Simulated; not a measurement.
# Pulling apart: H, between Co atomic chains, part 3 of 5

Aim: conductance and force as the electrodes are drawn apart.

DFT PBE, plane waves, PAW; relaxation of a junction, electrodes held but for their tips (the session's first sound run).

So far. Step 3 (Transmission between the leads, displacement 0 Å): The transmission at the computed energy nearest the Fermi level is 0.516 and 0.890 for spin up and down, with 1 spin-up and 4 spin-down channels open in the lead. The lead's Hamiltonian steps by 41.5 meV, which the program calls too much for a lead. Step 4 (Relaxation of the scattering region, displacement 0.3 Å): The largest force component on a free atom ends at 0.039 eV/Å, under the limit of 0.07.

### 5. The open system, displacement 0.3 Å

This step: DFT PBE, plane waves, PAW; transmission of a junction between electrodes.

The transmission is computed for this geometry in the same way.

Input file input.yaml:

```yaml
crystal:
  lattice:
    - [7.0, 0.0, 0.0]
    - [0.0, 7.0, 0.0]
    - [0.0, 0.0, 27.09]
  atoms:
    - { symbol: Co, position: [0.5, 0.5, 0.0], spin: 2.01 }
    - { symbol: Co, position: [0.5, 0.5, 0.079365079], spin: 2.03 }
    - { symbol: Co, position: [0.5, 0.5, 0.158730159], spin: 2.02 }
    - { symbol: Co, position: [0.5, 0.5, 0.238095238], spin: 1.99 }
    - { symbol: Co, position: [0.5, 0.5, 0.3215956238], spin: 2.08 }
    - { symbol: Co, position: [0.5, 0.5, 0.3998029486], spin: 1.75 }
    - { symbol: H, position: [0.5, 0.5, 0.4604491862] }
    - { symbol: Co, position: [0.5, 0.5, 0.5211060752], spin: 1.75 }
    - { symbol: Co, position: [0.5, 0.5, 0.5990884505], spin: 2.08 }
    - { symbol: Co, position: [0.5, 0.5, 0.682539683], spin: 1.99 }
    - { symbol: Co, position: [0.5, 0.5, 0.761904762], spin: 2.02 }
    - { symbol: Co, position: [0.5, 0.5, 0.841269841], spin: 2.03 }
    - { symbol: Co, position: [0.5, 0.5, 0.920634921], spin: 2.01 }
magnetization:
  spin_polarized: true
kpoints:
  mp_grid: { grid: [1, 1, 4] }
scf:
  occupations: { method: fermi_dirac, width: 0.05 }
hamiltonian:
  xc: pbe
output:
  transmission:
    leads: [[12, 0]]
    e_range: [-0.5, 0.5]
    de: 0.05
    kmesh: [1, 1]
    reduced_basis: true
  write_potential: true
  write_density: true
  volumetric_format: npy
basis:
  ecutwfc: "340 eV"
```

Run with:

```
$ dft run input.yaml --threads 8 --pin off --max-ram 16384MiB --backend cpu --events-out ev --progress --plain --runs-dir out
```

Numbers of over 12 decimals in the logs are rounded to 6 here.

Log:

```text
[...]
Crystal: 13 atoms, lattice volume = 1327.410 Å³
Basis set: ecut = 340 eV, 18965 PW (Γ)
Bands: 138, of which v1, the nominal top of the filled ones, is band 103 counted from 1 (102 counted from 0)
Symmetry: 8 space group operations
[...]
k-points: 3 of 4 (time reversal used)
[...]
Starting moments: Σ|m| = 23.76 μB on 12 of 13 sites
[...]
SCF iter   1: F=—  HF=-61479.645708 eV  |F-HF|=—  |Δ(HF+E_count)|=         —  Δρ=3.80e-2 (↑3.80e-2 ↓1.43e-2)  dr2=1.80e1  dr2_m=6.43e0  M=28.238 μB ∫|m|=28.462 μB  β_m=0.30  ethr=3.10e-3  ⟨swp⟩=8.3  Hψ=3627  notcnv=0  defer=11
[...]
SCF iter  23: F=-61492.063496 eV  HF=-61492.063496 eV  |F-HF|=1.04e-8  |Δ(HF+E_count)|=   4.74e-8  Δρ=9.52e-7 (↑4.23e-7 ↓9.52e-7)  dr2=1.47e-8  dr2_m=2.06e-9  M=26.830 μB ∫|m|=27.422 μB  ethr=1.86e-11  ⟨swp⟩=12.5  Hψ=3459  notcnv=0
SCF 1 converged in 23 iterations: F = -61492.063496 eV  dr2 = 1.47e-8
[...]
transmission: 62 of 372 steps passed
transmission: 93 of 372 steps passed
[...]
transmission: 372 of 372 steps passed
Symmetry: 4 space group operations
[...]
SCF iter  12: F=-61492.125252 eV  HF=-61492.125252 eV  |F-HF|=8.43e-9  |Δ(HF+E_count)|=  5.82e-11  Δρ=5.78e-7 (↑2.11e-7 ↓5.78e-7)  dr2=9.22e-9  dr2_m=1.07e-9  M=26.820 μB ∫|m|=27.425 μB  ethr=4.51e-12  ⟨swp⟩=1.0  Hψ=2309  notcnv=0
SCF 2 converged in 12 iterations: F = -61492.125252 eV  dr2 = 9.22e-9
[...]
SCF iter   2: F=-61492.125252 eV  HF=-61492.125252 eV  |F-HF|=4.82e-9  |Δ(HF+E_count)|=  1.82e-10  Δρ=3.41e-7 (↑1.34e-7 ↓3.41e-7)  dr2=4.67e-9  dr2_m=3.44e-10  M=26.820 μB ∫|m|=27.425 μB  ethr=4.45e-12  ⟨swp⟩=8.2  Hψ=2371  notcnv=0
SCF 3 converged in 2 iterations: F = -61492.125252 eV  dr2 = 4.67e-9
transmission: 62 of 372 steps passed
transmission: 93 of 372 steps passed
[...]
transmission: 372 of 372 steps passed
[...]
SCF iter   4: F=—  HF=-61492.125268 eV  |F-HF|=—  |Δ(HF+E_count)|=   5.90e-3  Δρ=6.98e-4 (↑4.46e-5 ↓6.98e-4)  dr2=3.59e-2  dr2_m=1.41e-3  M=26.817 μB ∫|m|=27.413 μB  ethr=4.88e-7  ⟨swp⟩=1.0  Hψ=2379  notcnv=0
[...]
SCF converged after 2 iterations
[...]
Magnetization: 26.8199 μB (115.9100 up, 89.0900 down)
Absolute magnetization: 27.4252 μB (∫|ρ↑−ρ↓|, with the PAW one-centre terms)
[...]
Per-site moments (μB) at R_I (Å): [(2.028575, 0.886875), (2.037880, 0.886875), (2.041420, 0.886875), (2.014314, 0.886875), (2.099664, 0.873938), (1.766766, 0.677699), (-0.00921047, 0.677699), (1.767267, 0.677818), (2.097211, 0.871424), (2.013488, 0.886875), (2.041503, 0.886875), (2.037902, 0.886875), (2.028481, 0.886875)]
Free energy (F): -61492.125252 eV
[...]
Internal energy: -61492.023159 eV  (E = F + TS)
E sigma→0 (E₀):  -61492.074205 eV
Entropy (-TS):   -0.102093 eV (-7.853 meV/atom)
Fermi energy:    -2.141633 eV
[...]
--- Band table (eV; the first three rows and the last of 6) ---
  k-point 0 ↑: bands = [... 99 lower, -3.7468, -3.7434, -3.7262, -3.7191, -3.7080, -3.4803, -3.4803, -3.4438, ... 31 higher]
  k-point 1 ↑: bands = [... 99 lower, -3.7464, -3.7428, -3.7255, -3.7188, -3.6808, -3.5046, -3.5046, -3.4943, ... 31 higher]
  k-point 2 ↑: bands = [... 99 lower, -3.7431, -3.7257, -3.7191, -3.6726, -3.6675, -3.5964, -3.5307, -3.5307, ... 31 higher]
  k-point 2 ↓: bands = [... 99 lower, -1.5789, -1.5365, -1.5360, -1.5161, -1.4948, -1.4811, -1.4369, -1.4310, ... 31 higher]
--- Transmission ---
  basis      : 349 plane waves across, 31 finite elements along
  points     : 1, standing for a mesh of 1 x 1
[...]
channels       : 1.000000e0 up, 4.000000e0 down
[...]
junction   : crystal 0 to crystal 0, -0.38 to 24.56 Å
    transmission   : 5.191393e-1 up, 8.180566e-1 down
[...]
```

Elapsed: 4.2 min, on 8 threads of Arm Neoverse V2, shared host; peak memory 3.6 GiB.

This step gave:

```
energy at zero smearing                                       : -61492.0742 eV
total moment                                                  : 26.82 μB
absolute moment                                               : 27.43 μB
transmission at the energy nearest the Fermi level, spin up   : 0.5191
transmission at the energy nearest the Fermi level, spin down : 0.8181
step of the lead's Hamiltonian                                : 44.3 meV
```

Table of transmission by energy, zero at the Fermi level:

| energy (eV) | spin up | spin down |
| --- | --- | --- |
| -0.500 | 0.549 | 0.524 |
| -0.450 | 0.546 | 0.538 |
| -0.400 | 0.543 | 0.554 |
| -0.350 | 0.540 | 0.574 |
| -0.300 | 0.537 | 0.598 |
| -0.250 | 0.534 | 0.625 |
| -0.200 | 0.530 | 0.656 |
| -0.150 | 0.527 | 0.691 |
| -0.100 | 0.524 | 0.730 |
| -0.050 | 0.522 | 0.772 |
| 0.000 | 0.519 | 0.818 |
| 0.050 | 0.517 | 0.870 |
| 0.100 | 0.515 | 0.928 |
| 0.150 | 0.513 | 0.995 |
| 0.200 | 0.512 | 1.07 |
| 0.250 | 0.511 | 1.16 |
| 0.300 | 0.510 | 1.25 |
| 0.350 | 0.510 | 1.34 |
| 0.400 | 0.509 | 1.43 |
| 0.450 | 0.509 | 1.49 |
| 0.500 | 0.509 | 1.52 |

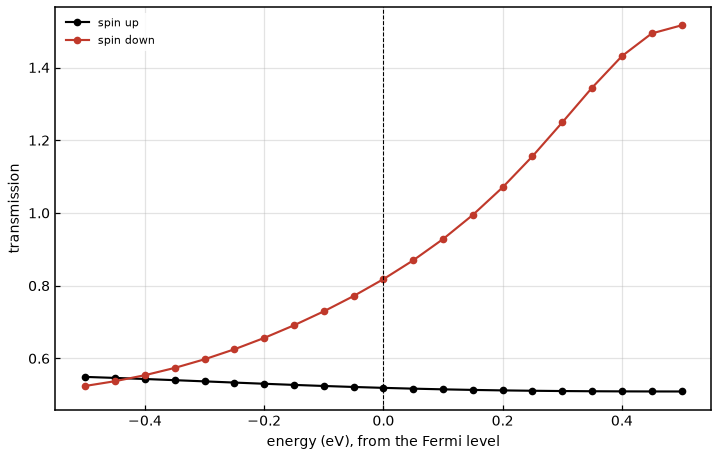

Transmission, plotted against energy.

Site moment by atom:

| atom | site moment (μB) |
| --- | --- |
| Co1 | 2.03 |
| Co2 | 2.04 |
| Co3 | 2.04 |
| Co4 | 2.01 |
| Co5 | 2.10 |
| Co6 | 1.77 |
| H7 | -0.01 |
| Co8 | 1.77 |
| Co9 | 2.10 |
| Co10 | 2.01 |
| Co11 | 2.04 |
| Co12 | 2.04 |
| Co13 | 2.03 |

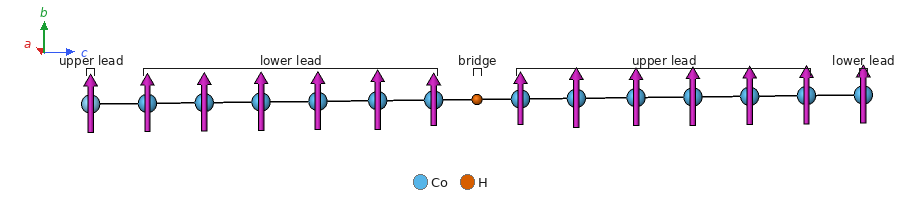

Site moment as arrows, the longest 2.10 μB. Up and down stand for the sign. Arrows give size and sign along the axis of quantisation, drawn up and down the page. Some periodic images of atoms are drawn too.

The transmission at the computed energy nearest the Fermi level is 0.519 and 0.818 for spin up and down, with 1 spin-up and 4 spin-down channels open in the lead. The lead's Hamiltonian steps by 44.3 meV, which the program calls too much for a lead.

### 6. Relaxation of the scattering region, displacement 0.6 Å

This step: DFT PBE, plane waves, PAW; relaxation of a junction, electrodes held but for their tips.

The electrodes are moved to a displacement of 0.6 Å, starting from the last relaxed geometry, with the added length put in thirds behind each tip atom and into one gap between the tips; the free atoms then relax.

The cell differs from the one that the last finished run ended in (c 27.090 → 27.390 Å).

Input file input.yaml:

```yaml
crystal:
  lattice:
    - [7.0, 0.0, 0.0]
    - [0.0, 7.0, 0.0]
    - [0.0, 0.0, 27.39]
  atoms:
    - { symbol: Co, position: [0.5, 0.5, 0.0], spin: 2.01 }
    - { symbol: Co, position: [0.5, 0.5, 0.078495801], spin: 2.03 }
    - { symbol: Co, position: [0.5, 0.5, 0.156991603], spin: 2.03 }
    - { symbol: Co, position: [0.5, 0.5, 0.235487404], spin: 2.01 }
    - { symbol: Co, position: [0.5, 0.5, 0.318073218], spin: 2.08 }
    - { symbol: Co, position: [0.5, 0.5, 0.399074913], spin: 1.75 }
    - { symbol: H, position: [0.5, 0.5, 0.459056899] }
    - { symbol: Co, position: [0.5, 0.5, 0.522700386], spin: 1.75 }
    - { symbol: Co, position: [0.5, 0.5, 0.603479596], spin: 2.08 }
    - { symbol: Co, position: [0.5, 0.5, 0.686016795], spin: 2.0 }
    - { symbol: Co, position: [0.5, 0.5, 0.764512596], spin: 2.03 }
    - { symbol: Co, position: [0.5, 0.5, 0.843008397], spin: 2.03 }
    - { symbol: Co, position: [0.5, 0.5, 0.921504199], spin: 2.01 }
magnetization:
  spin_polarized: true
kpoints:
  mp_grid: { grid: [1, 1, 1] }
scf:
  occupations: { method: fermi_dirac, width: 0.1 }
hamiltonian:
  xc: pbe
relax:
  constraints: [{ sites: [0, 1, 2, 3, 9, 10, 11, 12] }]
  f_tol: 0.07
  max_steps: 30
basis:
  ecutwfc: "340 eV"
```

Log:

```text
[...]
Crystal: 13 atoms, lattice volume = 1342.110 Å³
Basis set: ecut = 340 eV, 19119 PW (Γ), exchange–correlation on 90×90×360 points (8 copies of the dense FFT grid, shifted against one another)
Bands: 138, of which v1, the nominal top of the filled ones, is band 103 counted from 1 (102 counted from 0)
Symmetry: 8 space group operations
[...]
- { symbol: Co, position: [0.5, 0.5, 0.321480] }
    - { symbol: Co, position: [0.5, 0.5, 0.399242] }
    - { symbol: H, position: [0.5, 0.5, 0.460725] }
    - { symbol: Co, position: [0.5, 0.5, 0.522211] }
    - { symbol: Co, position: [0.5, 0.5, 0.599982] }
    - { symbol: Co, position: [0.5, 0.5, 0.686017] }
    - { symbol: Co, position: [0.5, 0.5, 0.764513] }
    - { symbol: Co, position: [0.5, 0.5, 0.843008] }
    - { symbol: Co, position: [0.5, 0.5, 0.921504] }
[key lines of the parts left out:]
SCF converged after 4 iterations
Magnetization: 26.8161 μB (115.9081 up, 89.0919 down)
Free energy (F): -61491.972724 eV
Fermi energy:    -2.083147 eV
```

Wall time 17 s (8 threads); peak memory 1.3 GiB; 2 min of CPU time.

Relaxation path:

| step | energy less that of the first step (eV) | largest force component (eV/Å) |
| --- | --- | --- |
| 1 | 0.0000 | 0.6330 |
| 2 | -0.0289 | 0.5000 |
| 3 | -0.0648 | 0.2519 |
| 4 | -0.0687 | 0.0127 |
| 5 | -0.0687 | 0.0128 |

Forces are held to the 8 operations that the run works with; a distortion that breaks them can't arise in this run.

The atoms that moved most (Å):

| atom | dx | dy | dz | length |
| --- | --- | --- | --- | --- |
| Co9 | 0.000 | 0.000 | -0.096 | 0.096 |
| Co5 | 0.000 | 0.000 | 0.093 | 0.093 |
| H7 | 0.000 | 0.000 | 0.046 | 0.046 |
| Co8 | 0.000 | 0.000 | -0.013 | 0.013 |

The relaxed structure:

```cif
data_structure
_symmetry_space_group_name_H-M 'P 1'
_symmetry_Int_Tables_number 1
_cell_length_a 7.0000
_cell_length_b 7.0000
_cell_length_c 27.3900
_cell_angle_alpha 90.000
_cell_angle_beta 90.000
_cell_angle_gamma 90.000
_cell_volume 1342.11
loop_
_atom_site_label
_atom_site_type_symbol
_atom_site_fract_x
_atom_site_fract_y
_atom_site_fract_z
_atom_site_occupancy
Co1 Co 0.50000 0.50000 0.00000 1
Co2 Co 0.50000 0.50000 0.07850 1
Co3 Co 0.50000 0.50000 0.15699 1
Co4 Co 0.50000 0.50000 0.23549 1
Co5 Co 0.50000 0.50000 0.32148 1
Co6 Co 0.50000 0.50000 0.39924 1
H7 H 0.50000 0.50000 0.46072 1
Co8 Co 0.50000 0.50000 0.52221 1
Co9 Co 0.50000 0.50000 0.59998 1
Co10 Co 0.50000 0.50000 0.68602 1
Co11 Co 0.50000 0.50000 0.76451 1
Co12 Co 0.50000 0.50000 0.84301 1
Co13 Co 0.50000 0.50000 0.92150 1
```

The largest force component on a free atom ends at 0.013 eV/Å, under the limit of 0.07. The apex atoms end 3.37 Å apart, and their nearest bridge atoms lie at 1.68 Å (Co–H) and 1.68 Å (Co–H).

### 7. Transmission, displacement 0.6 Å

This step: DFT PBE, plane waves, PAW; transmission of a junction between electrodes.

The transmission is computed for this geometry in the same way.

Input file input.yaml:

```yaml
crystal:
  lattice:
    - [7.0, 0.0, 0.0]
    - [0.0, 7.0, 0.0]
    - [0.0, 0.0, 27.39]
  atoms:
    - { symbol: Co, position: [0.5, 0.5, 0.0], spin: 2.01 }
    - { symbol: Co, position: [0.5, 0.5, 0.078495801], spin: 2.03 }
    - { symbol: Co, position: [0.5, 0.5, 0.156991603], spin: 2.03 }
    - { symbol: Co, position: [0.5, 0.5, 0.235487404], spin: 2.01 }
    - { symbol: Co, position: [0.5, 0.5, 0.3214797451], spin: 2.11 }
    - { symbol: Co, position: [0.5, 0.5, 0.3992417792], spin: 1.81 }
    - { symbol: H, position: [0.5, 0.5, 0.4607246773] }
    - { symbol: Co, position: [0.5, 0.5, 0.5222112965], spin: 1.81 }
    - { symbol: Co, position: [0.5, 0.5, 0.5999822208], spin: 2.11 }
    - { symbol: Co, position: [0.5, 0.5, 0.686016795], spin: 2.0 }
    - { symbol: Co, position: [0.5, 0.5, 0.764512596], spin: 2.03 }
    - { symbol: Co, position: [0.5, 0.5, 0.843008397], spin: 2.03 }
    - { symbol: Co, position: [0.5, 0.5, 0.921504199], spin: 2.01 }
magnetization:
  spin_polarized: true
kpoints:
  mp_grid: { grid: [1, 1, 4] }
scf:
  occupations: { method: fermi_dirac, width: 0.05 }
hamiltonian:
  xc: pbe
output:
  transmission:
    leads: [[12, 0]]
    e_range: [-0.5, 0.5]
    de: 0.05
    kmesh: [1, 1]
    reduced_basis: true
  write_potential: true
  write_density: true
  volumetric_format: npy
basis:
  ecutwfc: "340 eV"
```

Log:

```text
[...]
Crystal: 13 atoms, lattice volume = 1342.110 Å³
Basis set: ecut = 340 eV, 19119 PW (Γ)
Bands: 138, of which v1, the nominal top of the filled ones, is band 103 counted from 1 (102 counted from 0)
Symmetry: 8 space group operations
[...]
k-points: 3 of 4 (time reversal used)
[...]
k-point 2 ↓: bands = [... 99 lower, -1.6372, -1.5957, -1.5508, -1.5362, -1.5018, -1.4967, -1.4496, -1.4457, ... 31 higher]
--- Transmission ---
  basis      : 349 plane waves across, 31 finite elements along
  points     : 1, standing for a mesh of 1 x 1
[...]
channels       : 1.000000e0 up, 4.000000e0 down
[...]
junction   : crystal 0 to crystal 0, -0.38 to 24.86 Å
    transmission   : 5.213118e-1 up, 7.412507e-1 down
[...]
[key lines of the parts left out:]
SCF converged after 2 iterations
Magnetization: 26.9326 μB (115.9663 up, 89.0337 down)
Free energy (F): -61492.081737 eV
Fermi energy:    -2.139836 eV
```

Elapsed: 4.8 min, on 8 threads; peak memory 3.6 GiB.

Transmission against energy, zero at the Fermi level:

| energy (eV) | spin up | spin down |
| --- | --- | --- |
| -0.500 | 0.532 | 0.393 |
| -0.450 | 0.531 | 0.405 |
| -0.400 | 0.530 | 0.420 |
| -0.350 | 0.528 | 0.437 |
| -0.300 | 0.527 | 0.459 |
| -0.250 | 0.526 | 0.485 |
| -0.200 | 0.525 | 0.518 |
| -0.150 | 0.524 | 0.558 |
| -0.100 | 0.523 | 0.608 |
| -0.050 | 0.522 | 0.668 |
| 0.000 | 0.521 | 0.741 |
| 0.050 | 0.521 | 0.829 |
| 0.100 | 0.520 | 0.932 |
| 0.150 | 0.520 | 1.05 |
| 0.200 | 0.519 | 1.18 |
| 0.250 | 0.519 | 1.32 |
| 0.300 | 0.519 | 1.46 |
| 0.350 | 0.519 | 1.58 |
| 0.400 | 0.518 | 1.66 |
| 0.450 | 0.518 | 1.67 |
| 0.500 | 0.517 | 1.58 |

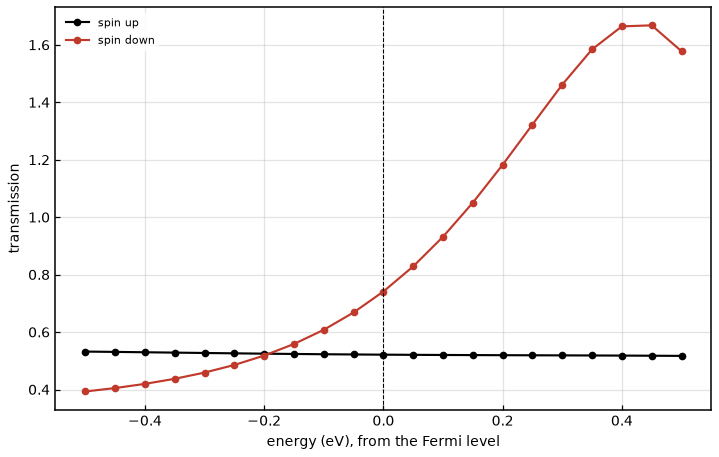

Transmission, plotted against energy.

The transmission at the computed energy nearest the Fermi level is 0.521 and 0.741 for spin up and down, with 1 spin-up and 4 spin-down channels open in the lead. The lead's Hamiltonian steps by 46.4 meV, which the program calls too much for a lead.

### 8. Relaxation of the scattering region, displacement 0.9 Å

This step: DFT PBE, plane waves, PAW; relaxation of a junction, electrodes held but for their tips.

The electrodes are moved to a displacement of 0.9 Å, starting from the last relaxed geometry, with the added length put in thirds behind each tip atom and into one gap between the tips; the free atoms then relax.

The cell differs from the one that the last finished run ended in (c 27.390 → 27.690 Å).

Input file input.yaml:

```yaml
crystal:
  lattice:
    - [7.0, 0.0, 0.0]
    - [0.0, 7.0, 0.0]
    - [0.0, 0.0, 27.69]
  atoms:
    - { symbol: Co, position: [0.5, 0.5, 0.0], spin: 2.01 }
    - { symbol: Co, position: [0.5, 0.5, 0.077645359], spin: 2.02 }
    - { symbol: Co, position: [0.5, 0.5, 0.155290719], spin: 2.04 }
    - { symbol: Co, position: [0.5, 0.5, 0.232936078], spin: 2.02 }
    - { symbol: Co, position: [0.5, 0.5, 0.317996758], spin: 2.11 }
    - { symbol: Co, position: [0.5, 0.5, 0.398527711], spin: 1.81 }
    - { symbol: H, position: [0.5, 0.5, 0.459344489] }
    - { symbol: Co, position: [0.5, 0.5, 0.52377636], spin: 1.81 }
    - { symbol: Co, position: [0.5, 0.5, 0.604316108], spin: 2.11 }
    - { symbol: Co, position: [0.5, 0.5, 0.689418563], spin: 2.02 }
    - { symbol: Co, position: [0.5, 0.5, 0.767063922], spin: 2.04 }
    - { symbol: Co, position: [0.5, 0.5, 0.844709281], spin: 2.02 }
    - { symbol: Co, position: [0.5, 0.5, 0.922354641], spin: 2.01 }
magnetization:
  spin_polarized: true
kpoints:
  mp_grid: { grid: [1, 1, 1] }
scf:
  occupations: { method: fermi_dirac, width: 0.1 }
hamiltonian:
  xc: pbe
relax:
  constraints: [{ sites: [0, 1, 2, 3, 9, 10, 11, 12] }]
  f_tol: 0.07
  max_steps: 30
basis:
  ecutwfc: "340 eV"
```

Log:

```text
[...]
Crystal: 13 atoms, lattice volume = 1356.810 Å³
Basis set: ecut = 340 eV, 19367 PW (Γ), exchange–correlation on 90×90×360 points (8 copies of the dense FFT grid, shifted against one another)
Bands: 138, of which v1, the nominal top of the filled ones, is band 103 counted from 1 (102 counted from 0)
Symmetry: 8 space group operations
[...]
- { symbol: Co, position: [0.5, 0.5, 0.321846] }
    - { symbol: Co, position: [0.5, 0.5, 0.399085] }
    - { symbol: H, position: [0.5, 0.5, 0.461164] }
    - { symbol: Co, position: [0.5, 0.5, 0.523246] }
    - { symbol: Co, position: [0.5, 0.5, 0.600464] }
    - { symbol: Co, position: [0.5, 0.5, 0.689418563] }
    - { symbol: Co, position: [0.5, 0.5, 0.767063922] }
    - { symbol: Co, position: [0.5, 0.5, 0.844709281] }
    - { symbol: Co, position: [0.5, 0.5, 0.922354641] }
[key lines of the parts left out:]
SCF converged after 6 iterations
Magnetization: 27.0151 μB (116.0076 up, 88.9924 down)
Free energy (F): -61491.894204 eV
Fermi energy:    -2.099215 eV
```

Wall time 17 s (8 threads); peak memory 1.3 GiB; 2 min of CPU time.

The steps of the relaxation:

| step | energy less that of the first step (eV) | largest force component (eV/Å) |
| --- | --- | --- |
| 1 | 0.0000 | 0.6004 |
| 2 | -0.0278 | 0.4804 |
| 3 | -0.0603 | 0.3328 |
| 4 | -0.0679 | 0.0129 |
| 5 | -0.0679 | 0.0133 |

The run keeps the 8 symmetry operations that it works with, so distortions that break them were not tested.

The atoms that moved most (Å):

| atom | dx | dy | dz | length |
| --- | --- | --- | --- | --- |
| Co9 | 0.000 | 0.000 | -0.107 | 0.107 |
| Co5 | 0.000 | 0.000 | 0.107 | 0.107 |
| H7 | 0.000 | 0.000 | 0.050 | 0.050 |
| Co6 | 0.000 | 0.000 | 0.015 | 0.015 |
| Co8 | 0.000 | 0.000 | -0.015 | 0.015 |

Final coordinates:

```cif
data_structure
_symmetry_space_group_name_H-M 'P 1'
_symmetry_Int_Tables_number 1
_cell_length_a 7.0000
_cell_length_b 7.0000
_cell_length_c 27.6900
_cell_angle_alpha 90.000
_cell_angle_beta 90.000
_cell_angle_gamma 90.000
_cell_volume 1356.81
loop_
_atom_site_label
_atom_site_type_symbol
_atom_site_fract_x
_atom_site_fract_y
_atom_site_fract_z
_atom_site_occupancy
Co1 Co 0.50000 0.50000 0.00000 1
Co2 Co 0.50000 0.50000 0.07765 1
Co3 Co 0.50000 0.50000 0.15529 1
Co4 Co 0.50000 0.50000 0.23294 1
Co5 Co 0.50000 0.50000 0.32185 1
Co6 Co 0.50000 0.50000 0.39909 1
H7 H 0.50000 0.50000 0.46116 1
Co8 Co 0.50000 0.50000 0.52325 1
Co9 Co 0.50000 0.50000 0.60046 1
Co10 Co 0.50000 0.50000 0.68942 1
Co11 Co 0.50000 0.50000 0.76706 1
Co12 Co 0.50000 0.50000 0.84471 1
Co13 Co 0.50000 0.50000 0.92235 1
```

The largest force component on a free atom ends at 0.013 eV/Å, under the limit of 0.07. The apex atoms end 3.44 Å apart, and their nearest bridge atoms lie at 1.72 Å (Co–H) and 1.72 Å (Co–H).

[end of part 3 of 5]

[Logs are printed without paths, hosts, clocks, repeated set-up lines and the standing remarks that a program may print on its own settings, such as how far it seeks lower states.]

[Hosts, paths, dates, database ids (printed as entryN), source tags and the programs' standing remarks are cut or masked in the printed files.]
